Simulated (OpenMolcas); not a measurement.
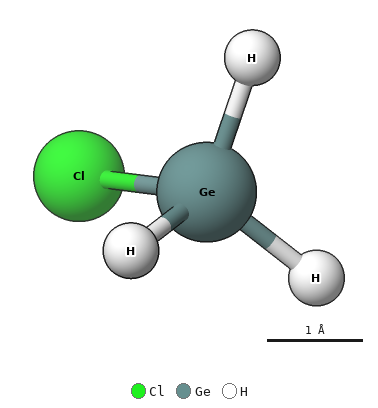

Figure 1. The input geometry (ball-and-stick view, seen at a tilt). Sticks mark near contacts. Bond lengths as drawn: Cl–Ge 2.16 Å and Ge–H 1.53 Å.

Run report: GeH3Cl (charge +1), single-point calculation (part 1 of 3)

System: GeH3Cl, charge +1, multiplicity 2.
Method: HF/def2-TZVP, UHF (OpenMolcas 26.06).

The run did not end well. The geometry is that of the parent species in another charge or spin state. The geometry comes from this level: PBE0-D4/def2-TZVP.

**The input**
```
* ClGeH3 Hartree-Fock

&gateway
  baslib = $CurrDir
  coord
  5
  angstrom
  Cl      -1.875800      -0.025100       0.641300
  Ge       0.161800      -0.013900      -0.060600
  H        0.160400       0.656200      -1.438100
  H        0.619000      -1.473700      -0.140600
  H        0.984500       0.782900       0.956700
  basis = def2-TZVP
  group = NoSym

&seward

&scf
  uhf
  charge = 1
  spin = 2
  thresholds = 1e-10 1e-07 1e-07 1e-05
  prorbitals = 1 2
```

Launched with:
```bash
export MOLCAS_MEM=1860
pymolcas mol.inp > mol.log
```

**What the program printed**
```
--- Start Module: gateway ---

                                              &GATEWAY

                       available to each process: 1.9 GB of memory, 1 thread

 Basis Set     1 Label: CL.DEF2-TZVP
 Basis set is read from library:.
 basistype.tbl is not found

 Basis Set     2 Label: GE.DEF2-TZVP
 Basis set is read from library:.
 basistype.tbl is not found

 Basis Set     3 Label: H.DEF2-TZVP
 Basis set is read from library:.
 basistype.tbl is not found

++    Symmetry information:
      ---------------------

                    Character Table for C1

                             E
                    a        1  x, y, xy, Rz, z, xz, Ry, yz, Rx, I
--

++    Basis set information:
      ----------------------

      Basis set label: CL.DEF2-TZVP.........

      Electronic valence basis set:
      ------------------
      Associated Effective Charge  17.000000 au
      Associated Actual Charge     17.000000 au
      Nuclear Model: Point charge

      Shell  nPrim  nBasis  Cartesian Spherical Contaminant
         s      14       5        X
         p       9       5        X
         d       3       2                 X
         f       1       1                 X

      Basis set label: GE.DEF2-TZVP.........

      Electronic valence basis set:
      ------------------
      Associated Effective Charge  32.000000 au
      Associated Actual Charge     32.000000 au
      Nuclear Model: Point charge

      Shell  nPrim  nBasis  Cartesian Spherical Contaminant
         s      17       6        X
         p      12       5        X
         d       8       4                 X
         f       1       1                 X

      Basis set label: H.DEF2-TZVP.........

      Electronic valence basis set:
      ------------------
      Associated Effective Charge   1.000000 au
      Associated Actual Charge      1.000000 au
      Nuclear Model: Point charge

      Shell  nPrim  nBasis  Cartesian Spherical Contaminant
         s       5       3        X
         p       1       1        X
--

++    Molecular structure info:
      -------------------------

                    ************************************************
                    **** Cartesian Coordinates / bohr, angstrom ****
                    ************************************************

     Center  Label                x              y              z                     x              y              z
        1      CL1             -3.544748      -0.047432       1.211881             -1.875800      -0.025100       0.641300
        2      GE2              0.305758      -0.026267      -0.114517              0.161800      -0.013900      -0.060600
        3      H3               0.303112       1.240038      -2.717615              0.160400       0.656200      -1.438100
        4      H4               1.169740      -2.784889      -0.265695              0.619000      -1.473700      -0.140600
        5      H5               1.860435       1.479467       1.807901              0.984500       0.782900       0.956700

                    ***************************************
                    *    InterNuclear Distances / bohr    *
                    ***************************************

               1 CL1           2 GE2           3 H3            4 H4            5 H5
    1 CL1      0.000000
    2 GE2      4.072613        0.000000
    3 H3       5.648411        2.894763        0.000000
    4 H4       5.648301        2.894705        4.791972        0.000000
    5 H5       5.648245        2.894814        4.791960        4.791826        0.000000

                    *******************************************
                    *    InterNuclear Distances / angstrom    *
                    *******************************************

               1 CL1           2 GE2           3 H3            4 H4            5 H5
    1 CL1      0.000000
    2 GE2      2.155134        0.000000
    3 H3       2.989011        1.531843        0.000000
    4 H4       2.988952        1.531812        2.535802        0.000000
    5 H5       2.988922        1.531870        2.535796        2.535725        0.000000

                    **************************************
                    *    Valence Bond Angles / degree    *
                    **************************************
                          Atom centers                 Phi
                      3 H3       2 GE2      4 H4       111.73
                      3 H3       2 GE2      5 H5       111.72
                      4 H4       2 GE2      5 H5       111.72
--

            Nuclear Potential Energy            176.39382188 au

--- Stop Module: gateway /rc=_RC_ALL_IS_WELL_ ---

--- Start Module: seward ---

                                              &SEWARD

                       available to each process: 1.9 GB of memory, 1 thread

               SEWARD will generate:
                  Multipole Moment integrals up to order  2
                  Kinetic Energy integrals
                  Nuclear Attraction integrals (point charge)
                  One-Electron Hamiltonian integrals
                  Velocity integrals
                  Orbital angular momentum around ( -0.8756  -0.0328   0.2924 )
                  Velocity quadrupole around ( -0.8756  -0.0328   0.2924 )
                  Two-Electron Repulsion integrals

                   Integrals are discarded if absolute value <: 1.00E-14
                   Integral cutoff threshold is set to       <: 1.00E-16

            Nuclear Potential Energy            176.39382188 au

      Basis set specifications :
      Symmetry species         a
      Basis functions          103

--- Stop Module: seward /rc=_RC_ALL_IS_WELL_ ---
--- Module seward spent 3 seconds ---

--- Start Module: scf ---

                                                &SCF

                       available to each process: 1.9 GB of memory, 1 thread

++    Input section:
      --------------

      Header of the integral files:

      Cartesian coordinates in angstrom:
      -----------------------------------------------------
      No.  Label        X            Y            Z
      -----------------------------------------------------
       1   CL1       -1.87580000  -0.02510000   0.64130000
       2   GE2        0.16180000  -0.01390000  -0.06060000
       3   H3         0.16040000   0.65620000  -1.43810000
       4   H4         0.61900000  -1.47370000  -0.14060000
       5   H5         0.98450000   0.78290000   0.95670000
      -----------------------------------------------------
      Nuclear repulsion energy =  176.39382188
--

++    Orbital specifications:
      -----------------------

      Symmetry species               1
                                     a
      Frozen orbitals                0
      Start temperature = 0.500
      End temperature   = 0.010
      Temperature Factor= 0.460
      Deleted orbitals               0
      Total number of orbitals     103
      Number of basis functions    103
--

      Molecular charge                           1.000

++    Optimization specifications:
      ----------------------------

      SCF Algorithm: Conventional USCF
      D(i)-D(i-1) density differences are used
      Number of density matrices in core                 5
      Maximum number of NDDO SCF iterations            400
      Maximum number of HF SCF iterations              400
      Threshold for SCF energy change             1.00E-10
      Threshold for density matrix                1.00E-07
      Threshold for Fock matrix                   1.00E-07
      Threshold for linear dependence             1.00E-09
      Threshold at which DIIS is turned on        1.50E-01
      Maximum depth in the DIIS procedure                5
      Maximum depth in the BFGS Hessian update          30
      Threshold at which QNR/C2DIIS is turned on  7.50E-02
      Threshold for Norm(delta) (QNR/C2DIIS)      1.00E-05
      All orbitals punched on: UHFORB
--

      Input vectors read from INPORB
      Orbital file label: *Guess orbitals

++ Convergence information
                               UHF SCF        iterations: Energy and convergence statistics

Iter     Tot. SCF        One-elec.       Two-elec.     Energy      Max Dij or  Max Fij      DNorm      TNorm      AccCon     Time
         Energy          Energy          Energy        Change      Delta Norm                                                in Sec.

 The total and one-electron energies are shifted by a value of      2000. a.u.

   1  -532.018825265 -1845.296478670  1136.883831526   0.00E+00    1.80E-01*   3.11E+00*    1.06E+01   3.63E+02   None         0.
   2  -533.180349969 -1878.930277289  1169.356105441  -1.16E+00*   3.70E-01*   4.05E-01*    5.54E+00   3.68E+02   EDIIS        0.
   3  -533.814310928 -1857.862776201  1147.654643394  -6.34E-01*   2.08E-01*   4.30E-01*    3.93E+00   3.65E+02   EDIIS        0.
   4  -535.841087212 -1871.748756457  1159.513847365  -2.03E+00*   3.67E-01*   2.74E-01*    4.41E+00   3.66E+02   EDIIS        0.
   5  -535.925887521 -1869.990835030  1157.671125630  -8.48E-02*   8.39E-02*   2.50E-01*    1.86E+00   3.66E+02   EDIIS        0.
   6  -536.167220806 -1869.629810898  1157.068768214  -2.41E-01*   1.48E-01*   4.56E-02*    4.77E-01   3.66E+02   EDIIS        0.
   7  -536.171221717 -1870.345467664  1157.780424068  -4.00E-03*   4.63E-02*   4.24E-02*    2.38E-01   3.66E+02   EDIIS        0.
   8  -536.177011995 -1869.764857641  1157.194023768  -5.79E-03*   1.17E-01*   2.78E-02*    2.10E-01   3.66E+02   EDIIS        0.
   9  -536.250543225 -1870.232118618  1157.587753514  -7.35E-02*   1.59E-01*   3.69E-02*    5.98E-01   3.66E+02   EDIIS        0.
  10  -536.261589645 -1869.861705406  1157.206293882  -1.10E-02*   1.68E-01*   2.65E-02*    2.18E-01   3.66E+02   EDIIS        0.
  11  -536.267388731 -1870.268595604  1157.607384994  -5.80E-03*   1.26E-01*   2.05E-02*    1.42E-01   3.66E+02   EDIIS        0.

       Fermi aufbau procedure completed!
      nOcc(alpha)=   26
      nOcc(beta) =   25

  12  -536.271027431 -1869.960526078  1157.295676768  -3.64E-03*   1.19E-01*   6.61E-03*    1.09E-01   3.66E+02   c2DIIS       0.
  13  -536.271941534 -1870.049363284  1157.383599871  -9.14E-04*   1.89E-02*   6.79E-02*    9.78E-02   3.66E+02   c2DIIS       0.
  14  -536.275579008 -1870.104802668  1157.435401781  -3.64E-03*   3.47E-02*   4.20E-03*    8.05E-02   3.66E+02   QNRc2DIIS    0.
  15  -536.275895273 -1870.151500782  1157.481783630  -3.16E-04*   2.27E-02*   2.09E-03*    4.53E-02   3.66E+02   QNRc2DIIS    0.
  16  -536.275980742 -1870.069814086  1157.400011465  -8.55E-05*   1.48E-02*   8.51E-04*    2.92E-02   3.66E+02   QNRc2DIIS    0.
  17  -536.276000135 -1870.148835063  1157.479013049  -1.94E-05*   3.04E-03*   6.28E-04*    1.93E-02   3.66E+02   QNRc2DIIS    0.
  18  -536.276003978 -1870.113034220  1157.443208362  -3.84E-06*   5.61E-03*   4.15E-04*    4.34E-03   3.66E+02   QNRc2DIIS    0.
  19  -536.276006630 -1870.100338090  1157.430509581  -2.65E-06*   2.71E-03*   1.91E-04*    6.01E-03   3.66E+02   QNRc2DIIS    0.
  20  -536.276007148 -1870.099258765  1157.429429738  -5.18E-07*   3.74E-03*   1.55E-04*    2.48E-03   3.66E+02   QNRc2DIIS    0.
  21  -536.276007775 -1870.108296482  1157.438466828  -6.26E-07*   6.25E-04*   7.23E-05*    3.17E-03   3.66E+02   QNRc2DIIS    0.
  22  -536.276007803 -1870.111705563  1157.441875881  -2.81E-08*   1.89E-03*   5.84E-05*    5.71E-04   3.66E+02   QNRc2DIIS    0.
  23  -536.276007935 -1870.109489520  1157.439659706  -1.32E-07*   6.73E-04*   1.70E-05*    1.59E-03   3.66E+02   QNRc2DIIS    0.
  24  -536.276007947 -1870.108837998  1157.439008172  -1.22E-08*   7.60E-05*   3.96E-06*    5.54E-04   3.66E+02   QNRc2DIIS    0.
  25  -536.276007948 -1870.108665655  1157.438835828  -6.90E-10*   2.44E-05*   1.64E-06*    9.47E-05   3.66E+02   QNRc2DIIS    0.
  26  -536.276007948 -1870.108674848  1157.438845021  -5.00E-12    6.41E-06    8.33E-07*    3.15E-05   3.66E+02   QNRc2DIIS    0.
  27  -536.276007948 -1870.108685433  1157.438855606  -2.09E-11    1.22E-05*   4.73E-07*    8.17E-06   3.66E+02   QNRc2DIIS    0.
  28  -536.276007948 -1870.108707122  1157.438877295  -1.05E-11    4.54E-06    3.60E-07*    1.52E-05   3.66E+02   QNRc2DIIS    0.
  29  -536.276007948 -1870.108703610  1157.438873783  -9.55E-12    1.56E-06    3.59E-07*    4.17E-06   3.66E+02   QNRc2DIIS    0.
  30  -536.276007948 -1870.108705447  1157.438875621   2.73E-12*   9.24E-07    3.60E-07*    1.87E-06   3.66E+02   QNRc2DIIS    0.
  31  -536.276007948 -1870.108705562  1157.438875735  -9.09E-13    5.03E-06    3.60E-07*    7.14E-07   3.66E+02   QNRc2DIIS    0.
  32  -536.276007948 -1870.108698672  1157.438868846   1.09E-11*   4.06E-06    3.60E-07*    5.49E-06   3.66E+02   QNRc2DIIS    0.
  33  -536.276007948 -1870.108703247  1157.438873420  -1.82E-12    1.00E-06    3.60E-07*    4.12E-06   3.66E+02   QNRc2DIIS    0.
  34  -536.276007948 -1870.108703208  1157.438873381  -9.09E-12    4.03E-07    3.60E-07*    7.68E-07   3.66E+02   QNRc2DIIS    0.
  35  -536.276007948 -1870.108703254  1157.438873427   9.09E-13*   4.01E-07    3.60E-07*    3.66E-07   3.66E+02   QNRc2DIIS    0.
  36  -536.276007948 -1870.108702937  1157.438873111   0.00E+00    3.18E-07    3.60E-07*    3.47E-07   3.66E+02   QNRc2DIIS    0.
  37  -536.276007948 -1870.108702581  1157.438872755   2.27E-12*   1.09E-06    3.60E-07*    3.15E-07   3.66E+02   QNRc2DIIS    0.
  38  -536.276007948 -1870.108703049  1157.438873222   9.09E-13*   6.07E-07    3.60E-07*    8.80E-07   3.66E+02   QNRc2DIIS    0.
  39  -536.276007948 -1870.108703011  1157.438873184   9.09E-13*   5.29E-07    3.60E-07*    4.58E-07   3.66E+02   QNRc2DIIS    0.
  40  -536.276007948 -1870.108702992  1157.438873165  -1.50E-11    5.63E-07    3.60E-07*    4.00E-07   3.66E+02   QNRc2DIIS    0.
  41  -536.276007948 -1870.108702964  1157.438873138   1.00E-11*   6.02E-07    3.60E-07*    4.25E-07   3.66E+02   QNRc2DIIS    0.
  42  -536.276007948 -1870.108702972  1157.438873146  -3.18E-12    6.72E-07    3.60E-07*    4.54E-07   3.66E+02   QNRc2DIIS    0.
  43  -536.276007948 -1870.108703026  1157.438873199   9.55E-12*   5.94E-07    3.60E-07*    5.08E-07   3.66E+02   QNRc2DIIS    0.
  44  -536.276007948 -1870.108703024  1157.438873197  -1.50E-11    5.92E-07    3.60E-07*    4.48E-07   3.66E+02   QNRc2DIIS    0.
  45  -536.276007948 -1870.108703020  1157.438873193   5.91E-12*   6.05E-07    3.60E-07*    4.46E-07   3.66E+02   QNRc2DIIS    0.
  46  -536.276007948 -1870.108703056  1157.438873229  -1.82E-12    6.13E-07    3.60E-07*    4.55E-07   3.66E+02   QNRc2DIIS    0.
  47  -536.276007948 -1870.108703088  1157.438873261   4.55E-12*   6.15E-07    3.60E-07*    4.62E-07   3.66E+02   QNRc2DIIS    0.
  48  -536.276007948 -1870.108703116  1157.438873289  -9.55E-12    6.04E-07    3.60E-07*    4.63E-07   3.66E+02   QNRc2DIIS    0.
  49  -536.276007948 -1870.108703110  1157.438873284   4.55E-13*   6.06E-07    3.60E-07*    4.55E-07   3.66E+02   QNRc2DIIS    0.
  50  -536.276007948 -1870.108703105  1157.438873279   1.82E-12*   6.08E-07    3.60E-07*    4.56E-07   3.66E+02   QNRc2DIIS    0.
  51  -536.276007948 -1870.108703074  1157.438873247   6.37E-12*   6.09E-07    3.60E-07*    4.59E-07   3.66E+02   QNRc2DIIS    0.
  52  -536.276007948 -1870.108703107  1157.438873280   0.00E+00    6.09E-07    3.60E-07*    4.59E-07   3.66E+02   QNRc2DIIS    0.
  53  -536.276007948 -1870.108703092  1157.438873266  -2.27E-12    6.07E-07    3.60E-07*    4.58E-07   3.66E+02   QNRc2DIIS    0.
  54  -536.276007948 -1870.108703093  1157.438873266   2.27E-12*   6.08E-07    3.60E-07*    4.57E-07   3.66E+02   QNRc2DIIS    0.
  55  -536.276007948 -1870.108703226  1157.438873399   9.09E-13*   6.08E-07    3.60E-07*    4.62E-07   3.66E+02   QNRc2DIIS    0.
  56  -536.276007948 -1870.108703214  1157.438873387  -2.73E-12    6.08E-07    3.60E-07*    4.58E-07   3.66E+02   QNRc2DIIS    0.
```

Run time: the OpenMolcas run behind this (5 atoms in its input) was stopped at its time limit after 3.3 min of wall time on one thread of Arm Neoverse V1. The host was shared, so the time is rough.
